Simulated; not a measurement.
# What Na3Y (built on the sites of a database entry of Li3Bi) distorts into, part 2 of 3

Wanted: the energy along a soft mode of Na3Y (built on the sites of a database entry of Li3Bi) and the structure at the end.

DFT PBEsol, scalar-relativistic, plane waves, PAW.

So far, highest frequency on the path or at a solved wavevector (cm⁻¹): step 2 (response at finite wavevector) 158. Also lowest frequency on the path (cm⁻¹): step 2 -14.7.

The structure was built from a prototype and need not be the compound's stable phase.

## (6) Relaxation from the frozen mode

Starting from the lowest point found, all atoms and the cell are let go, so that strain and other modes of the same symmetry can join in.

input.yaml reads:

```yaml
crystal:
  lattice:
    - [0.0, -4.0589774831, -4.0589774831]
    - [0.0, 4.0589774831, -4.0589774831]
    - [8.1179549662, 0.0, 0.0]
  atoms:
    - { symbol: Na, position: [0.9861877646, 0.5141461879, 0.25] }
    - { symbol: Na, position: [0.5138122354, -0.0141461879, 0.75] }
    - { symbol: Na, position: [0.4923150694, 0.492129263, 0.0] }
    - { symbol: Na, position: [0.0076849306, 0.007870737, 0.5] }
    - { symbol: Na, position: [-0.0138122354, 0.5141461879, 0.75] }
    - { symbol: Na, position: [0.5138122354, -0.0141461879, 0.25] }
    - { symbol: "Y", position: [0.4829614862, 0.4825495287, 0.5] }
    - { symbol: "Y", position: [0.0170385138, 1.0174504713, 0.0] }
kpoints:
  mp_grid: { grid: [6, 6, 4] }
hamiltonian:
  xc: pbesol
scf:
  occupations: { method: methfessel_paxton, width: 0.15 }
output:
  forces: true
  stress: true
  eigenvalues: true
relax:
  adjacent_minimum: "off"
  f_tol: 0.002
  max_steps: 120
  cell: { stress_tol: 0.03 }
```

On the command line:

```
dft run input.yaml --threads 4 --pin off --max-ram 7168MiB --backend cpu --events-out ev --progress --plain --runs-dir out
```

Numbers of over 12 decimals in the logs are rounded to 6 here.

Output:

```text
[...]
Crystal: 8 atoms, lattice volume = 267.491 Å³
Basis set: ecut = 420 eV, 5271 PW (Γ), exchange–correlation on 80×80×120 points (8 copies of the dense FFT grid, shifted against one another)
Bands: 46, of which v1, the nominal top of the filled ones, is band 38 counted from 1 (37 counted from 0)
Symmetry: 4 space group operations
[...]
k-points: 60 of 144
[...]
SCF iter   1: F=—  HF=-16442.099325 eV  |F-HF|=—  |Δ(HF+E_count)|=         —  Δρ=2.41e-3  dr2=1.30e-2  ethr=1.77e-3  ⟨swp⟩=5.2  Hψ=10237  notcnv=0
[...]
SCF iter   7: F=-16442.093861 eV  HF=-16442.093861 eV  |F-HF|=1.75e-9  |Δ(HF+E_count)|=   6.59e-8  S|Δr|=    0.00e0  Δρ=1.85e-6  dr2=8.64e-9  ethr=1.32e-10  ⟨swp⟩=5.5  Hψ=9316  notcnv=0
SCF 1 converged in 7 iterations: F = -16442.093861 eV  dr2 = 8.64e-9
[...]
relax step   1: F+E_penalty+E_count = -16442.09386135 eV  Δ(F+E_penalty+E_count) = +0.000e0 eV  max|allowed force component| = 6.537e-3 eV/Å  Δτ_max = 0.0000 Å  P = +0.009 GPa  Ω = 267.491 Å³  (7 SCF iters, dr2 threshold 1.00e-7 eV, accepted)
Crystal: 8 atoms, lattice volume = 267.558 Å³
Basis set: ecut = 420 eV, 5255 PW (Γ), exchange–correlation on 80×80×120 points (8 copies of the dense FFT grid, shifted against one another)
[...]
SCF iter   5: F=-16442.093923 eV  HF=-16442.093923 eV  |F-HF|=6.88e-10  |Δ(HF+E_count)|=  6.95e-10  S|Δr|=    0.00e0  Δρ=7.19e-7  dr2=1.13e-9  ethr=3.51e-12  ⟨swp⟩=4.0  Hψ=8087  notcnv=0
the search or the solves at the SCF's close seem to have found levels that the self-consistency loop had missed (the run counts 1). By its estimate they hold under 1e-12 electrons; where the run keeps them, the occupations were computed again with them
SCF 2 converged in 5 iterations: F = -16442.093923 eV  dr2 = 1.13e-9
relax step   2: F+E_penalty+E_count = -16442.09392334 eV  Δ(F+E_penalty+E_count) = -6.199e-5 eV  max|allowed force component| = 2.243e-3 eV/Å  Δτ_max = 0.0022 Å  P = +0.005 GPa  Ω = 267.558 Å³  energy of the carried Pulay correction = -8.957e-7 eV  (5 SCF iters, dr2 threshold 2.67e-9 eV, accepted)
Crystal: 8 atoms, lattice volume = 267.742 Å³
[...]
SCF iter   7: F=-16442.094039 eV  HF=-16442.094039 eV  |F-HF|=1.09e-11  |Δ(HF+E_count)|=  2.18e-11  S|Δr|=    0.00e0  Δρ=9.49e-8  dr2=3.59e-11  ethr=1.00e-12  ⟨swp⟩=4.2  Hψ=8086  notcnv=0
SCF 3 converged in 7 iterations: F = -16442.094039 eV  dr2 = 3.59e-11
relax step   3: F+E_penalty+E_count = -16442.09403883 eV  Δ(F+E_penalty+E_count) = -1.155e-4 eV  max|allowed force component| = 3.827e-3 eV/Å  Δτ_max = 0.0048 Å  P = -0.004 GPa  Ω = 267.742 Å³  energy of the carried Pulay correction = -3.368e-6 eV  (7 SCF iters, dr2 threshold 3.15e-10 eV, accepted)
[... from here on, the SCF cycles and remarks between the steps are left out ...]
relax step   4: F+E_penalty+E_count = -16442.09504207 eV  Δ(F+E_penalty+E_count) = -1.003e-3 eV  max|allowed force component| = 4.460e-3 eV/Å  Δτ_max = 0.0319 Å  P = -0.014 GPa  Ω = 268.114 Å³  energy of the carried Pulay correction = -8.365e-6 eV  (7 SCF iters, dr2 threshold 9.15e-10 eV, accepted)
relax step   5: F+E_penalty+E_count = -16442.09804413 eV  Δ(F+E_penalty+E_count) = -3.002e-3 eV  max|allowed force component| = 8.515e-3 eV/Å  Δτ_max = 0.0580 Å  P = -0.016 GPa  Ω = 268.348 Å³  energy of the carried Pulay correction = -1.150e-5 eV  (7 SCF iters, dr2 threshold 3.96e-9 eV, accepted)
relax step   6: F+E_penalty+E_count = -16442.09916352 eV  Δ(F+E_penalty+E_count) = -1.119e-3 eV  max|allowed force component| = 8.298e-3 eV/Å  Δτ_max = 0.0080 Å  P = +0.003 GPa  Ω = 267.990 Å³  energy of the carried Pulay correction = -6.699e-6 eV  (5 SCF iters, dr2 threshold 3.06e-8 eV, accepted)
relax step   7: F+E_penalty+E_count = -16442.10890474 eV  Δ(F+E_penalty+E_count) = -9.741e-3 eV  max|allowed force component| = 6.661e-2 eV/Å  Δτ_max = 0.1031 Å  P = +0.118 GPa  Ω = 265.661 Å³  energy of the carried Pulay correction = +2.471e-5 eV  (7 SCF iters, dr2 threshold 2.55e-8 eV, accepted)
relax step   8: F+E_penalty+E_count = -16442.13396428 eV  Δ(F+E_penalty+E_count) = -2.506e-2 eV  max|allowed force component| = 9.171e-2 eV/Å  Δτ_max = 0.0276 Å  P = -0.004 GPa  Ω = 267.005 Å³  energy of the carried Pulay correction = +6.557e-6 eV  (6 SCF iters, dr2 threshold 2.77e-7 eV, accepted)
relax step   9: F+E_penalty+E_count = -16442.16942200 eV  Δ(F+E_penalty+E_count) = -3.546e-2 eV  max|allowed force component| = 7.504e-2 eV/Å  Δτ_max = 0.0347 Å  P = -0.012 GPa  Ω = 264.937 Å³  energy of the carried Pulay correction = +3.454e-5 eV  (6 SCF iters, dr2 threshold 5.26e-7 eV, accepted)
relax step  10: F+E_penalty+E_count = -16442.18658516 eV  Δ(F+E_penalty+E_count) = -1.716e-2 eV  max|allowed force component| = 1.347e-1 eV/Å  Δτ_max = 0.0895 Å  P = -0.052 GPa  Ω = 261.355 Å³  energy of the carried Pulay correction = +8.353e-5 eV  (7 SCF iters, dr2 threshold 3.52e-7 eV, accepted)
relax step  11: F+E_penalty+E_count = -16442.15273889 eV  Δ(F+E_penalty+E_count) = +3.385e-2 eV  max|allowed force component| = 1.510e-1 eV/Å  Δτ_max = 0.1218 Å  P = -0.091 GPa  Ω = 255.343 Å³  energy of the carried Pulay correction = +1.673e-4 eV  (6 SCF iters, dr2 threshold 8.00e-7 eV, rejected (line search))
relax step  12: F+E_penalty+E_count = -16442.15375155 eV  Δ(F+E_penalty+E_count) = +3.283e-2 eV  max|allowed force component| = 1.527e-1 eV/Å  Δτ_max = 0.0719 Å  P = +0.710 GPa  Ω = 251.250 Å³  energy of the carried Pulay correction = +2.254e-4 eV  (10 SCF iters, rejected (line search))
relax step  13: F+E_penalty+E_count = -16442.19777397 eV  Δ(F+E_penalty+E_count) = -1.119e-2 eV  max|allowed force component| = 2.158e-2 eV/Å  Δτ_max = 0.0483 Å  P = -0.006 GPa  Ω = 259.591 Å³  energy of the carried Pulay correction = +1.079e-4 eV  (9 SCF iters, accepted)
relax step  14: F+E_penalty+E_count = -16442.19851648 eV  Δ(F+E_penalty+E_count) = -7.425e-4 eV  max|allowed force component| = 1.291e-3 eV/Å  Δτ_max = 0.0095 Å  P = -0.002 GPa  Ω = 259.097 Å³  energy of the carried Pulay correction = +1.148e-4 eV  (6 SCF iters, dr2 threshold 2.91e-8 eV, accepted)
relax step  15: F+E_penalty+E_count = -16442.19976838 eV  Δ(F+E_penalty+E_count) = -1.252e-3 eV  max|allowed force component| = 3.053e-2 eV/Å  Δτ_max = 0.0159 Å  P = +0.009 GPa  Ω = 258.276 Å³  energy of the carried Pulay correction = +1.262e-4 eV  (7 SCF iters, dr2 threshold 3.88e-9 eV, accepted)
[...]
relax step  59: F+E_penalty+E_count = -16442.87618817 eV  Δ(F+E_penalty+E_count) = +2.905e-3 eV  max|allowed force component| = 4.393e-2 eV/Å  Δτ_max = 0.1928 Å  P = -0.001 GPa  Ω = 247.359 Å³  energy of the carried Pulay correction = +2.815e-4 eV  (6 SCF iters, dr2 threshold 6.85e-8 eV, rejected (line search))
relax step  60: F+E_penalty+E_count = -16442.88185375 eV  Δ(F+E_penalty+E_count) = -2.760e-3 eV  max|allowed force component| = 1.072e-2 eV/Å  Δτ_max = 0.0925 Å  P = +0.002 GPa  Ω = 246.974 Å³  energy of the carried Pulay correction = +2.871e-4 eV  (9 SCF iters, accepted)
relax step  61: F+E_penalty+E_count = -16442.88175141 eV  Δ(F+E_penalty+E_count) = +1.023e-4 eV  max|allowed force component| = 1.202e-2 eV/Å  Δτ_max = 0.0498 Å  P = +0.006 GPa  Ω = 247.111 Å³  energy of the carried Pulay correction = +2.851e-4 eV  (7 SCF iters, dr2 threshold 7.18e-9 eV, rejected (line search))
relax step  62: F+E_penalty+E_count = -16442.88226596 eV  Δ(F+E_penalty+E_count) = -4.122e-4 eV  max|allowed force component| = 2.509e-3 eV/Å  Δτ_max = 0.0194 Å  P = +0.009 GPa  Ω = 247.053 Å³  energy of the carried Pulay correction = +2.859e-4 eV  (8 SCF iters, accepted)
relax step  63: F+E_penalty+E_count = -16442.88230684 eV  Δ(F+E_penalty+E_count) = -4.089e-5 eV  max|allowed force component| = 3.115e-3 eV/Å  Δτ_max = 0.0154 Å  P = -0.002 GPa  Ω = 247.077 Å³  energy of the carried Pulay correction = +2.856e-4 eV  (7 SCF iters, dr2 threshold 3.94e-10 eV, accepted)
relax step  64: F+E_penalty+E_count = -16442.88232590 eV  Δ(F+E_penalty+E_count) = -1.905e-5 eV  max|allowed force component| = 8.844e-4 eV/Å  Δτ_max = 0.0036 Å  P = -0.004 GPa  Ω = 247.139 Å³  energy of the carried Pulay correction = +2.847e-4 eV  (7 SCF iters, dr2 threshold 6.06e-10 eV, accepted)
relax step  65: F+E_penalty+E_count = -16442.88233065 eV  Δ(F+E_penalty+E_count) = -4.750e-6 eV  max|allowed force component| = 2.645e-4 eV/Å  Δτ_max = 0.0029 Å  P = +0.000 GPa  Ω = 247.087 Å³  energy of the carried Pulay correction = +2.854e-4 eV  (7 SCF iters, accepted)
relax step  66: F+E_penalty+E_count = -16443.08050801 eV  Δ(F+E_penalty+E_count) = -1.982e-1 eV  max|allowed force component| = 3.390e-4 eV/Å  Δτ_max = 0.0000 Å  P = +1.122 GPa  Ω = 247.087 Å³  stress off target by 2.15e0 GPa  SCF on the basis re-selected at this cell (its energy is not comparable with the rows above)  (10 SCF iters)
relax step  67: F+E_penalty+E_count = -16443.15810877 eV  Δ(F+E_penalty+E_count) = -7.760e-2 eV  max|allowed force component| = 9.156e-3 eV/Å  Δτ_max = 0.0389 Å  P = +0.586 GPa  Ω = 255.036 Å³  energy of the carried Pulay correction = -1.237e-4 eV  (5 SCF iters, dr2 threshold 8.00e-7 eV, accepted)
relax step  68: F+E_penalty+E_count = -16443.20274659 eV  Δ(F+E_penalty+E_count) = -4.464e-2 eV  max|allowed force component| = 1.205e-2 eV/Å  Δτ_max = 0.0173 Å  P = +0.079 GPa  Ω = 264.239 Å³  energy of the carried Pulay correction = -2.636e-4 eV  (5 SCF iters, dr2 threshold 8.00e-7 eV, accepted)
relax step  69: F+E_penalty+E_count = -16443.20377152 eV  Δ(F+E_penalty+E_count) = -1.025e-3 eV  max|allowed force component| = 2.376e-3 eV/Å  Δτ_max = 0.0200 Å  P = -0.017 GPa  Ω = 266.036 Å³  energy of the carried Pulay correction = -2.894e-4 eV  (6 SCF iters, dr2 threshold 3.94e-8 eV, accepted)
relax step  70: F+E_penalty+E_count = -16443.20401190 eV  Δ(F+E_penalty+E_count) = -2.404e-4 eV  max|allowed force component| = 1.129e-3 eV/Å  Δτ_max = 0.0098 Å  P = -0.001 GPa  Ω = 265.621 Å³  energy of the carried Pulay correction = -2.833e-4 eV  (6 SCF iters, dr2 threshold 3.37e-9 eV, accepted)
relax step  71: F+E_penalty+E_count = -16443.20421716 eV  Δ(F+E_penalty+E_count) = -2.053e-4 eV  max|allowed force component| = 9.640e-3 eV/Å  Δτ_max = 0.0277 Å  P = -0.002 GPa  Ω = 265.093 Å³  energy of the carried Pulay correction = -2.753e-4 eV  (9 SCF iters, accepted)
relax step  72: F+E_penalty+E_count = -16443.20381118 eV  Δ(F+E_penalty+E_count) = +4.060e-4 eV  max|allowed force component| = 2.001e-2 eV/Å  Δτ_max = 0.0106 Å  P = +0.035 GPa  Ω = 264.209 Å³  energy of the carried Pulay correction = -2.623e-4 eV  (6 SCF iters, dr2 threshold 5.81e-9 eV, rejected (line search))
relax step  73: F+E_penalty+E_count = -16443.20435078 eV  Δ(F+E_penalty+E_count) = -1.336e-4 eV  max|allowed force component| = 3.592e-3 eV/Å  Δτ_max = 0.0106 Å  P = +0.019 GPa  Ω = 264.880 Å³  energy of the carried Pulay correction = -2.723e-4 eV  (9 SCF iters, accepted)
relax step  74: F+E_penalty+E_count = -16443.20442366 eV  Δ(F+E_penalty+E_count) = -7.288e-5 eV  max|allowed force component| = 4.910e-4 eV/Å  Δτ_max = 0.0043 Å  P = +0.000 GPa  Ω = 265.082 Å³  energy of the carried Pulay correction = -2.752e-4 eV  (7 SCF iters, dr2 threshold 8.06e-10 eV, accepted)
Basis set: ecut = 420 eV, 5171 PW (Γ), exchange–correlation on 48×108×144 points (8 copies of the dense FFT grid, shifted against one another)
[...]
SCF iter   7: F=-16443.205282 eV  HF=-16443.205282 eV  |F-HF|=0.00e0  |Δ(HF+E_count)|=  4.37e-11  S|Δr|=    0.00e0  Δρ=5.45e-8  dr2=1.70e-11  ethr=1.00e-12  ⟨swp⟩=6.2  Hψ=10860  notcnv=0
SCF 75 converged in 7 iterations: F = -16443.205282 eV  dr2 = 1.70e-11
relax step  75: F+E_penalty+E_count = -16443.20528171 eV  Δ(F+E_penalty+E_count) = -8.580e-4 eV  max|allowed force component| = 4.912e-4 eV/Å  Δτ_max = 0.0000 Å  P = +0.009 GPa  Ω = 265.082 Å³  stress off target by 2.41e-2 GPa  SCF on the basis re-selected at this cell (its energy is not comparable with the rows above)  (7 SCF iters)
[...]
SCF converged after 7 iterations
[...]
Free energy (F): -16443.205282 eV
[...]
Internal energy: -16443.218929 eV  (E = F + TS)
E sigma→0 (E₀):  -16443.208694 eV
Entropy (-TS):   0.013647 eV (1.706 meV/atom)
Fermi energy:    3.850407 eV
[...]
--- Forces (eV/Å), atoms counted from 1 ---
  atom   1  Na     0.00012775     0.00022908     0.00024447
  atom   2  Na     0.00012775    -0.00022908    -0.00024447
  atom   3  Na     0.00000000     0.00036668     0.00049118
  atom   4  Na     0.00000000    -0.00036668    -0.00049118
  atom   5  Na    -0.00012775     0.00022908     0.00024447
  atom   6  Na    -0.00012775    -0.00022908    -0.00024447
  atom   7  Y      0.00000000     0.00020760     0.00000547
  atom   8  Y      0.00000000    -0.00020760    -0.00000547
  max |Σ_I F_I| component: 2.71e-20 eV/Å
--- Stress (GPa, compression-positive) ---
        0.000598       0.000000       0.000000
        0.000000       0.014363      -0.010311
        0.000000      -0.010311       0.013220
  P = ⅓ Tr σ = 0.0094 GPa (0.094 kbar)
--- Band table (eV; the first three rows and the last of 60) ---
  k-point 0: bands = [... 34 lower, 2.0279, 2.3122, 2.8621, 3.3274, 3.3344, 3.6785, 4.1634, 4.2516, ... 4 higher]
  k-point 1: bands = [... 34 lower, 2.4092, 2.5363, 2.9115, 3.1298, 3.2270, 3.6093, 4.2940, 4.3195, ... 4 higher]
  k-point 2: bands = [... 34 lower, 2.6706, 2.6706, 3.0481, 3.0481, 3.2864, 3.2864, 4.5220, 4.5220, ... 4 higher]
  k-point 59: bands = [... 34 lower, 3.4378, 3.4378, 3.6538, 3.6538, 4.2281, 4.2281, 4.9339, 4.9339, ... 4 higher]
--- Relaxed structure (73 steps of the walk, 63 accepted, 2 SCFs on fresh bases) ---
  F+E_penalty+E_count = -16443.20528171 eV   max|allowed force component| = 4.912e-4 eV/Å   (the final SCF, on the basis selected at the relaxed cell)
  cell:  # Å, volume = 265.0824 Å³
    - [0.0, -2.475825, -2.477303]
    - [0.0, 5.499197, -5.500676]
    - [9.730690, 0.0, 0.0]
  atoms:
    - { symbol: Na, position: [1.250253, 0.496956, 0.249962] }
    - { symbol: Na, position: [0.249747, 0.00304397, 0.749962] }
    - { symbol: Na, position: [0.750598, 0.249986, 0] }
    - { symbol: Na, position: [-0.250598, 0.250014, 0.500000] }
    - { symbol: Na, position: [0.250253, 0.496956, 0.750038] }
    - { symbol: Na, position: [0.249747, 0.00304397, 0.250038] }
    - { symbol: Y, position: [0.750126, 0.749948, 0.500000] }
    - { symbol: Y, position: [-0.250126, 0.750052, 0] }
```

The job ended after 13 min (4 threads of Arm Neoverse V1, shared host; peak memory 1 GiB; 52 min of CPU time).

Relaxation path (22 of 75):

```tsv
step	energy less that of the first step (eV)	largest force component (eV/Å)	pressure (GPa)	volume (Å³)
1	0.0000	0.0065	0.01	267.49
5	-0.0042	0.0085	-0.02	268.35
8	-0.0401	0.0917	0.00	267.00
12	-0.0599	0.1527	0.71	251.25
15	-0.1059	0.0305	0.01	258.28
19	-0.0115	0.2821	-0.87	269.61
22	-0.2096	0.0097	0.06	241.53
26	-0.2240	0.0054	-0.07	245.27
29	-0.2276	0.0158	-0.16	245.64
33	-0.3237	0.0298	0.19	240.25
36	-0.3715	0.0326	0.20	241.47
40	-0.4757	0.1077	0.09	242.71
43	-0.6654	0.2014	-0.26	246.87
47	-0.7174	0.0169	-0.02	246.56
50	-0.7255	0.0463	0.05	246.38
54	-0.7381	0.0247	0.00	246.82
57	-0.7806	0.0158	-0.03	247.31
61	-0.7879	0.0120	0.01	247.11
64	-0.7885	0.0009	0.00	247.14
68	-1.1089	0.0121	0.08	264.24
71	-1.1104	0.0096	0.00	265.09
75*	-1.1114	0.0005	0.01	265.08
```

Relaxation steps marked * repeat the geometry before them on a plane-wave basis chosen anew for their cell, so energy and pressure can jump there. Other such steps can lie between the rows shown. Relaxation steps 11, 12, 19, 22, 35, 45, 51, 59 and 2 more were tried and not accepted.

The run keeps the 4 symmetry operations that it works with, so distortions that break them were not tested.

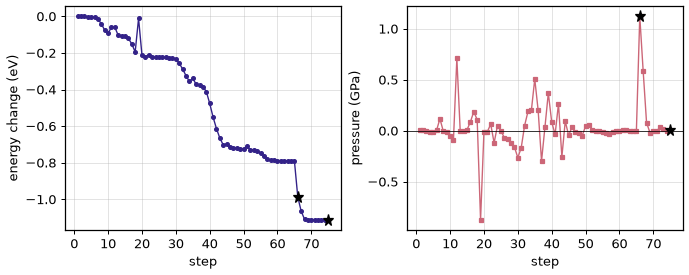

Energy and pressure along the relaxation. Stars mark steps on a basis chosen anew.

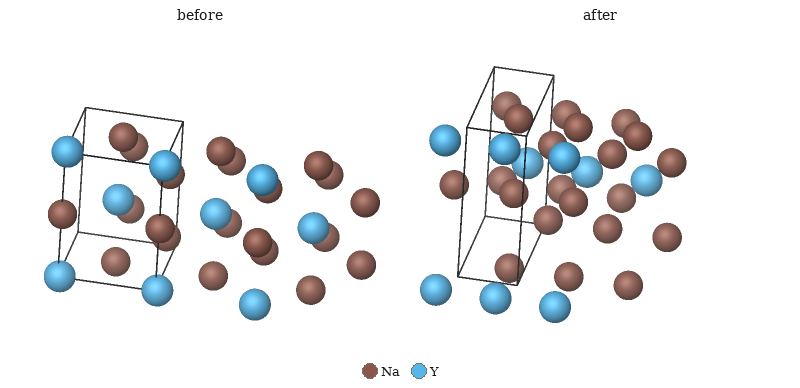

Before and after, at one scale.

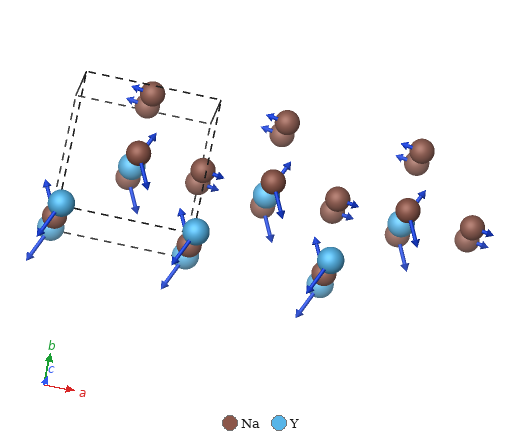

Displacements in the relaxation, scaled, measured against the changing cell; the longest in the cell stands for 2.28 Å. 3×1×1 cells are drawn. Some periodic images of atoms are drawn too.

```tsv
cell as run	before	after	change
a (Å)	5.740	3.502	-39.0 %
b (Å)	5.740	7.778	+35.5 %
c (Å)	8.118	9.731	+19.9 %
γ (°)	90.00	89.98	-0.0 %
volume (Å³/atom)	33.44	33.14	-0.9 %
```

The atoms that moved most (Å, as changes of fractional coordinates times the final cell):

```tsv
atom	dx	dy	dz	length
Y8	0.000	-0.809	2.133	2.281
Y7	0.000	0.809	-2.133	2.281
Na4	0.000	1.971	-0.692	2.089
Na3	0.000	-1.971	0.692	2.089
Na6	0.000	0.748	0.560	0.934
Na5	0.000	-0.748	-0.560	0.934
Na1	0.000	-0.748	-0.560	0.934
Na2	0.000	0.748	0.560	0.934
```

The relaxed structure:

```xyz
8
Lattice="0.0000 -2.4758 -2.4773 0.0000 5.4992 -5.5007 9.7307 0.0000 0.0000" Properties=species:S:1:pos:R:3 pbc="T T T"
Na    2.4323   -0.3625   -5.8308
Na    7.2976   -0.6016   -0.6354
Na    0.0000   -0.4836   -3.2346
Na    4.8653    1.9953   -0.7544
Na    7.2984    2.1133   -3.3535
Na    2.4330   -0.6016   -0.6354
Y     4.8653    2.2669   -5.9835
Y     0.0000    4.7440   -3.5062
```

This step gave:

| Property | Result |
| --- | --- |
| pressure | 0.009394 GPa |
| volume per atom | 33.14 Å³ |

The distorted start has space group P2_1/m; the relaxation ends in Pmmm.

[end of part 2 of 3]

[Logs are printed without paths, hosts, clocks, repeated set-up lines and the standing remarks that a program may print on its own settings, such as how far it seeks lower states.]

[Hosts, paths, dates, database ids (printed as entryN), source tags and the programs' standing remarks are cut or masked in the printed files.]
